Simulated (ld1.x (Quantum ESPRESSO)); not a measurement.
# An ultrasoft potential for niobium, from input to tests

Aim: build the potential from the settings below, then test how well it stands in for the atom: other configurations, scattering, ghost states and the plane-wave cutoff that it needs.

Method: ld1.x (Quantum ESPRESSO) 7.5, PBEsol, scalar-relativistic.

### Step 1. The design

Typed settings, in words:

- element: niobium (Nb, Z = 41)
- type: ultrasoft
- frozen core: [Ar] 3d10
- valence charge: 13
- reference configuration: 4s2 4p6 4d4 5s1 5p0
- partial waves: 4s (bound): rcut 1.75, rcutus 2.05 bohr; 5s (bound): rcut 1.75, rcutus 2.05 bohr; 4p (bound): rcut 1.75, rcutus 2.25 bohr; 5p (bound, empty): rcut 1.75, rcutus 2.25 bohr; 4d (bound): rcut 2.25, rcutus 2.75 bohr; 4d channel at 4.75 Ry: rcut 2.25, rcutus 2.75 bohr
- local potential: all-electron potential smoothed inside 1.95 bohr (lloc = -1)
- core correction: not asked for
- augmentation charge: PSQ, inside the norm-conserving radii

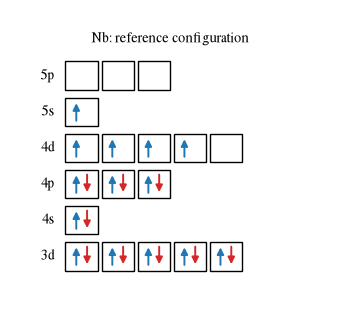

The outer shells as boxes. The arrows follow Hund's rule for the drawing; the calculation itself is spin-unpolarised.

An earlier all-electron run gives the scale for the radii.

All-electron outer shells of the reference configuration (PBEsol, scalar-relativistic, ld1.x):

| shell | level (eV) | outermost node (bohr) | outermost maximum (bohr) |
| --- | --- | --- | --- |
| 3p | -346.57 | 0.17 | 0.39 |
| 3d | -196.29 | – | 0.33 |
| 4s | -58.35 | 0.53 | 1.04 |
| 4p | -34.49 | 0.54 | 1.12 |
| 5s | -4.01 | 1.41 | 3.08 |
| 4d | -3.06 | 0.55 | 1.51 |
| 5p | -1.09 | 1.63 | 4.21 |

### Step 2. The generation run

Nb.in reads:

```
 &input
   title='Nb', zed=41., rel=1, dft='PBESOL', iswitch=3,
   config='[Kr] 4d4 5s1 5p0',
   nld=3, rlderiv=3.00, eminld=-6.0, emaxld=5.0, deld=0.02
 /
 &inputp
   pseudotype=3, tm=.true., lloc=-1, rcloc=1.95,
   nlcc=.false.,
   which_augfun='PSQ', rmatch_augfun_nc=.true.,
   file_pseudopw='Nb.UPF', file_wfcaegen='ae.wfc', file_wfcncgen='nc.wfc', file_beta='beta', file_chi='chi', file_wfcusgen='us.wfc'
 /
6
4S  1  0   2.00   0.00  1.75  2.05  0.0
5S  2  0   1.00   0.00  1.75  2.05  0.0
4P  2  1   6.00   0.00  1.75  2.25  0.0
5P  3  1   0.00   0.00  1.75  2.25  0.0
4D  3  2   4.00   0.00  2.25  2.75  0.0
4D  3  2   0.00   4.75  2.25  2.75  0.0
 &test
   configts(1)='4s2 4p6 4d4 5s1 5p0'
 /
```

The run is started by

```bash
$ ld1.x < Nb.in > Nb.out
```

Output in Nb.out (without the banner and most projector matrices):

```text
     Program LD1 v.7.5
     --------------------------- All-electron run ----------------------------

     Nb
     scalar relativistic calculation

     atomic number is 41.00
     dft =PBESOL   lsd =0 sic =0 latt =0  beta=0.20 tr2=1.0E-14
     Exchange-correlation= PBESOL
                           (   1   4  10   8   0   0   0)
     mesh =1227 r(mesh) = 100.62774 a.u. xmin = -7.00 dx = 0.01250
     1 Ry =  13.60569312 eV, c = 137.03599908

     n l     nl                  e(Ry)          e(Ha)          e(eV)
     1 0     1S 1( 2.00)     -1381.5176      -690.7588    -18796.5052
     2 0     2S 1( 2.00)      -193.2514       -96.6257     -2629.3197
     2 1     2P 1( 6.00)      -172.5933       -86.2966     -2348.2512
     3 0     3S 1( 2.00)       -32.2234       -16.1117      -438.4211
     3 1     3P 1( 6.00)       -25.4721       -12.7361      -346.5662
     4 0     4S 1( 2.00)        -4.2887        -2.1444       -58.3508
     4 1     4P 1( 6.00)        -2.5351        -1.2676       -34.4920
     3 2     3D 1(10.00)       -14.4272        -7.2136      -196.2919
     4 2     4D 1( 4.00)        -0.2246        -0.1123        -3.0555
     5 0     5S 1( 1.00)        -0.2950        -0.1475        -4.0131
     5 1     5P 1( 0.00)        -0.0798        -0.0399        -1.0851

     final scf error:  8.3E-15 reached in  32 iterations

     Etot =   -7634.997112 Ry,   -3817.498556 Ha, -103879.427706 eV

     Ekin =    7860.604596 Ry,    3930.302298 Ha,  106948.973888 eV
     Encl =  -18398.963081 Ry,   -9199.481541 Ha, -250330.645463 eV
     Eh   =    3136.410774 Ry,    1568.205387 Ha,   42673.042504 eV
     Exc  =    -233.049401 Ry,    -116.524701 Ha,   -3170.798635 eV

     normalization and overlap integrals

     s(1S/1S) =  1.000000  <r> =   0.0361  <r2> =    0.0018  r(max) =   0.0235
     s(2S/2S) =  1.000000  <r> =   0.1581  <r2> =    0.0295  r(max) =   0.1335
     s(2P/2P) =  1.000000  <r> =   0.1378  <r2> =    0.0232  r(max) =   0.1066
     s(3S/3S) =  1.000000  <r> =   0.4436  <r2> =    0.2255  r(max) =   0.3961
     s(3P/3P) =  1.000000  <r> =   0.4461  <r2> =    0.2318  r(max) =   0.3912
     s(4S/4S) =  1.000000  <r> =   1.1589  <r2> =    1.5243  r(max) =   1.0371
     s(4P/4P) =  1.000000  <r> =   1.3033  <r2> =    1.9530  r(max) =   1.1179
     s(3D/3D) =  1.000000  <r> =   0.4331  <r2> =    0.2263  r(max) =   0.3325
     s(4D/4D) =  1.000000  <r> =   2.2144  <r2> =    6.2572  r(max) =   1.5090
     s(5S/5S) =  1.000000  <r> =   3.7020  <r2> =   15.7516  r(max) =   3.0769
     s(5P/5P) =  1.000000  <r> =   5.3977  <r2> =   34.4369  r(max) =   4.2056

     ------------------------ End of All-electron run ------------------------

     --------------------- Generating US pseudopotential ---------------------

      Generating local potential from pseudized AE potential:
      Matching radius rcloc =   1.9500

      Local pseudo, rcloc= 1.938 Estimated cut-off energy=     6.68 Ry
      Wfc-us  4S rcutus= 2.037  Estimated cut-off energy=    13.49 Ry
      Wfc-us  5S rcutus= 2.037  Estimated cut-off energy=    27.55 Ry
      Wfc-us  4P rcutus= 2.251  Estimated cut-off energy=    17.01 Ry
      Wfc-us  5P rcutus= 2.251  Estimated cut-off energy=    31.87 Ry
      Wfc-us  4D rcutus= 2.750  Estimated cut-off energy=    15.33 Ry
      Wfc-us  4D rcutus= 2.750  Estimated cut-off energy=    19.29 Ry

     Q pseudized with Bessel functions
     Expected ecutrho=     119.5934 due to l1=  1   l2=  2

     ------------------- End of pseudopotential generation -------------------

     [... the all-electron block is printed once more ...]


     Computing logarithmic derivative in   2.98231
     Message from routine run_pseudo:
     Warning: convergence not achieved
     Computing logarithmic derivative in   2.98231
     Computing the partial wave expansion
     R is outside the sphere for l=    0 j= 0.00
     R is outside the sphere for l=    0 j= 0.00
     R is outside the sphere for l=    1 j= 0.00
     R is outside the sphere for l=    1 j= 0.00
     R is outside the sphere for l=    2 j= 0.00
     R is outside the sphere for l=    2 j= 0.00

     ---------------------- Testing the pseudopotential ----------------------

     Nb
     scalar relativistic calculation

     atomic number is 41.00   valence charge is 13.00
     dft =PBESOL   lsd =0 sic =0 latt =0  beta=0.20 tr2=1.0E-14
     mesh =1227 r(mesh) = 100.62774 xmin = -7.00 dx = 0.01250

     n l     nl             e AE (Ry)        e PS (Ry)    De AE-PS (Ry)
     1 0     4S   1( 2.00)       -4.28870       -4.28867       -0.00003
     2 1     4P   1( 6.00)       -2.53511       -2.53510       -0.00002
     3 2     4D   1( 4.00)       -0.22458       -0.22457       -0.00000
     2 0     5S   1( 1.00)       -0.29496       -0.29495       -0.00001
     3 1     5P   1( 0.00)       -0.07976       -0.07976        0.00001

     eps = 1.7E-13  iter =201

     Etot =   -7634.997112 Ry,   -3817.498556 Ha, -103879.427706 eV
     Etotps =  -114.174307 Ry,     -57.087153 Ha,   -1553.420579 eV

     Ekin =      24.321689 Ry,      12.160845 Ha,     330.913443 eV
     Encl =    -229.574770 Ry,    -114.787385 Ha,   -3123.523869 eV
     Ehrt =      93.209286 Ry,      46.604643 Ha,    1268.176940 eV
     Ecxc =     -13.082385 Ry,      -6.541192 Ha,    -177.994914 eV
     Epseu=      10.951873 Ry,       5.475936 Ha,     149.007820 eV

     ---------------------- End of pseudopotential test ----------------------
```

Run time: 4.7 s. Hardware: 1 thread of Neoverse-V1, shared host. (Generation and the later configuration tests together.)

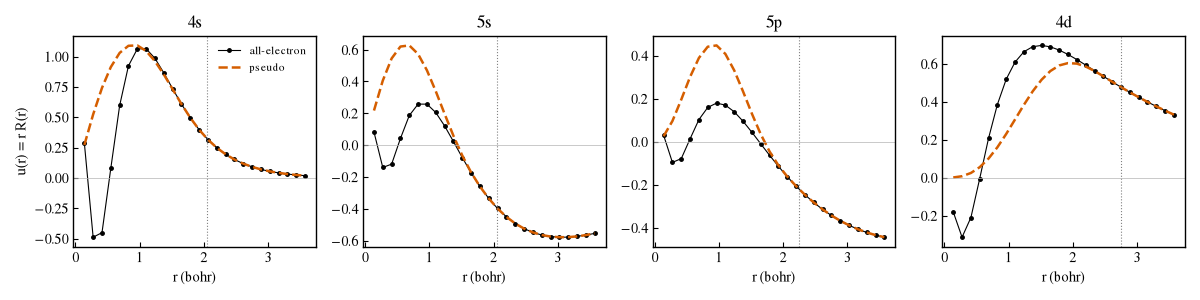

Bound waves of the atom and their pseudo partners (4s, 5s, 5p, 4d), with the matching radii dotted. The curves join 26 sampled radii, too few to resolve the innermost nodes.

[end of part 1 of 2]
